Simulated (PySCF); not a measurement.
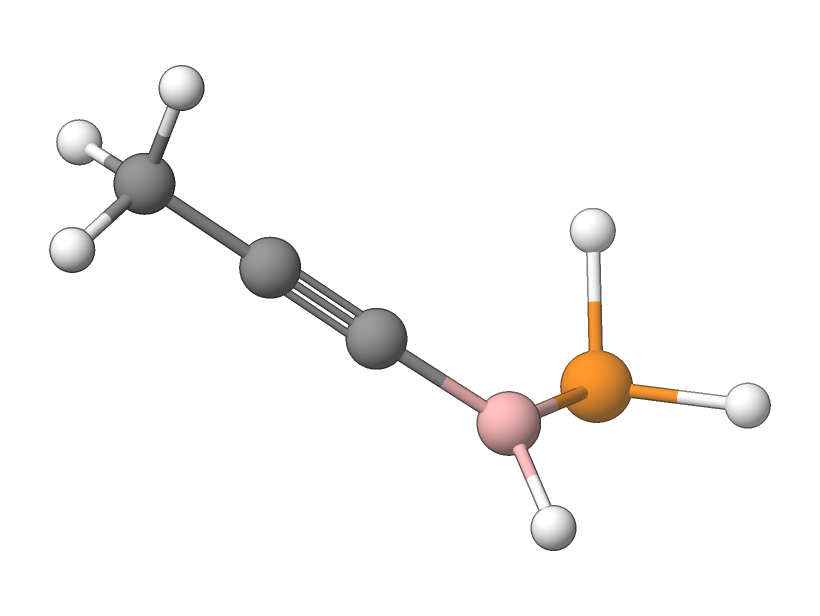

(Drawn from a calculation with PySCF.)

Rendered structure (ball-and-stick style). Colours: carbon grey, boron pink, phosphorus orange, hydrogen white.

Give the formula.

Answer. C₃H₆BP, 11 atoms: 3 carbon, 6 hydrogen, 1 boron and 1 phosphorus.

Describe its rings.

Answer. It has no ring.

Give a SMILES string for it.

Answer. CC#CBP

Cost: the PBE0-D3(BJ)/def2-SVP geometry optimisation behind this (11 atoms in its input) took 18 s of wall time on one thread (processor not recorded).
